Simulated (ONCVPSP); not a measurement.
Run report: Lu, pseudopotential generation

System: lutetium (Lu, Z = 71), core [Kr] 4d10, reference valence 4f14 5s2 5p6 5d1 6s2, valence charge 25.
Method: ONCV potential, LDA (Perdew-Zunger), scalar-relativistic, made with ONCVPSP 4.0.1.

**Outcome**

```tsv
quantity	value
outcome	ended with an error
hardware	1 CPU thread, shared host
```

**Diagnosis**

The generator stopped with the message “ERROR pspot: first pseudo wave function has node, program will stop”. In words: the optimised pseudo-wave of the first projector has a node, so the radial equation cannot be inverted for a potential. It was at work on the s channel when it stopped.

**Input file**
```
# ATOM AND REFERENCE CONFIGURATION
# atsym  z   nc   nv     iexc    psfile
  Lu 71.00    9    5        3      upf
#
#   n    l    f
    1    0    2.00
    2    0    2.00
    2    1    6.00
    3    0    2.00
    3    1    6.00
    3    2   10.00
    4    0    2.00
    4    1    6.00
    4    2   10.00
    4    3   14.00
    5    0    2.00
    5    1    6.00
    5    2    1.00
    6    0    2.00
#
# PSEUDOPOTENTIAL AND OPTIMIZATION
# lmax
    3
#
#   l,   rc,      ep,       ncon, nbas, qcut
    0    1.55    0.00    5    8    9.40
    1    2.10    0.00    3    7    7.20
    2    2.00    0.00    4    8    4.60
    3    1.00    0.00    4    8   15.60
#
# LOCAL POTENTIAL
# lloc, lpopt,  rc(5),   dvloc0
    4    5    0.85    3.00
#
# VANDERBILT-KLEINMAN-BYLANDER PROJECTORs
# l, nproj, debl
    0    2    1.40
    1    3    2.30
    2    2    2.90
    3    2    0.40
#
# MODEL CORE CHARGE
# icmod, fcfact, rcfact
    0    0.00    0.00
#
# LOG DERIVATIVE ANALYSIS
# epsh1, epsh2, depsh
   -4.00    5.00    0.02
#
# OUTPUT GRID
# rlmax, drl
    6.00    0.01
#
# TEST CONFIGURATIONS
# ncnf
    4
# nvcnf
#   n    l    f
    5
    4    3   14.00
    5    0    2.00
    5    1    6.00
    5    2    1.00
    6    0    1.00
#
    5
    4    3   14.00
    5    0    2.00
    5    1    6.00
    5    2    1.00
    6    0    0.00
#
    5
    4    3   14.00
    5    0    2.00
    5    1    6.00
    5    2    0.00
    6    0    0.00
#
    5
    4    3   13.00
    5    0    2.00
    5    1    6.00
    5    2    2.00
    6    0    2.00
#
```

Run as:
```bash
oncvpsp.x < Lu.dat > Lu.out
```

**The program's output (extracts)**
```
ONCVPSP  (Optimized Norm-Conservinng Vanderbilt PSeudopotential)
scalar-relativistic version 4.0.1

#   n    l    f        energy (Ha)
    1    0    2.00    -2.3222446E+03
    2    0    2.00    -3.9534267E+02
    2    1    6.00    -3.4792541E+02
    3    0    2.00    -8.9572619E+01
    3    1    6.00    -7.5345797E+01
    3    2   10.00    -5.8237868E+01
    4    0    2.00    -1.7807194E+01
    4    1    6.00    -1.3136684E+01
    4    2   10.00    -7.0451596E+00
    4    3   14.00    -3.6039923E-01
    5    0    2.00    -2.2486061E+00
    5    1    6.00    -1.1678835E+00
    5    2    1.00    -7.0526359E-02
    6    0    2.00    -1.7667986E-01

Reference configufation results
  iterations    35
  all-electron total energy (Ha)   -1.45545270D+04

Begin loop to  construct optimized pseudo wave functions
and semi-local pseudopoentials for all angular momenta

Calculating optimized projector #   1

 for l=   0

    Fraction of norm inside rc  0.843428
    Optimizing pswf for qcut=   9.40 a_B^-1,  ecut=  44.19 Ha
    Residual kinetic energy error=  1.49D-06 Ha
 ERROR pspot:  first pseudo wave function has node,          program will stop
 ERROR pspot: try changing psp parameters for this l
```

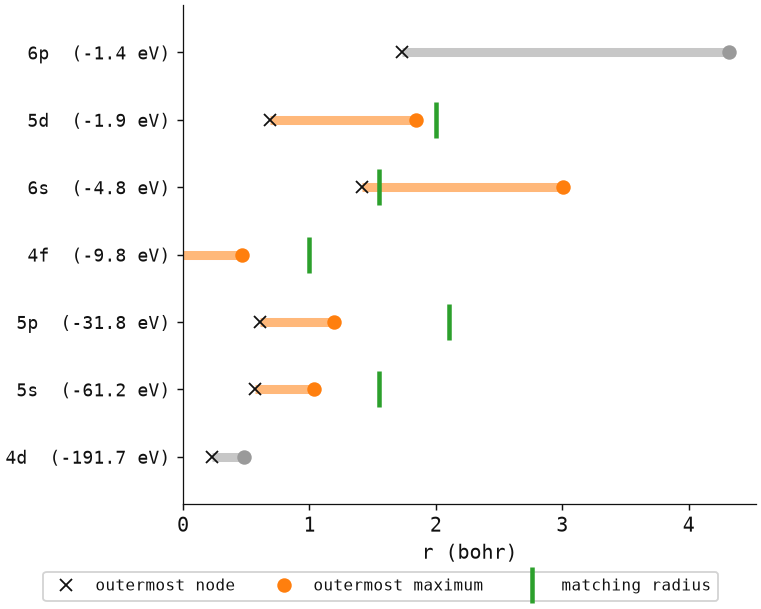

Fig. 1: Outer shells of the all-electron reference atom: each bar runs from the outermost node (or the nucleus) to the outermost maximum of u(r); the tick is the radius chosen for the pseudo-wave. Shells without a tick have no pseudo-wave of their own. Levels, nodes and maxima are from ld1.x, scalar-relativistic.

- Radii against the shells: 5s: 1.55 bohr, outside the maximum; 5p: 2.10 bohr, outside the maximum; 4f: 1.00 bohr, outside the maximum; 6s: 1.55 bohr, between node and maximum; 5d: 2.00 bohr, outside the maximum.

The ONCVPSP run behind this lasted 0.18 s of wall time on one thread (processor not recorded).
